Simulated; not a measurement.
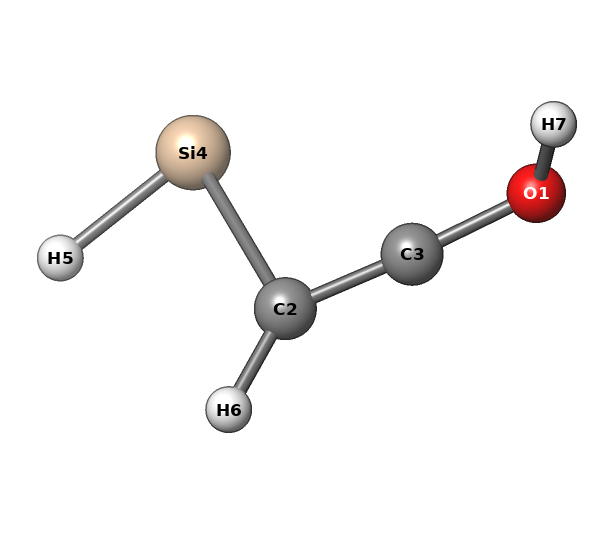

The atoms are numbered. State: charge +1, singlet. The computed structure is the end point of a PBE0-D4/def2-TZVP optimisation. No frequency run is at hand to confirm it as a minimum.

How are the neighbours of atom 2 arranged?

C2 has 3 neighbours (C3 at 1.25, Si4 at 2.04, H6 at 1.08 Å); the arrangement is trigonal planar.

What is the geometry at O1?

O1 has 2 neighbours (C3 at 1.24, H7 at 0.98 Å); the arrangement is bent.

What is the geometry at Si4?

Si4 has 2 neighbours (C2 at 2.04, H5 at 1.52 Å); the arrangement is bent.

Cost: the PBE0-D4/def2-TZVP run behind this (7 atoms in its input) took 52 s (wall time) on 2 threads of Arm Neoverse V1. The host was shared, and the program was a development build.
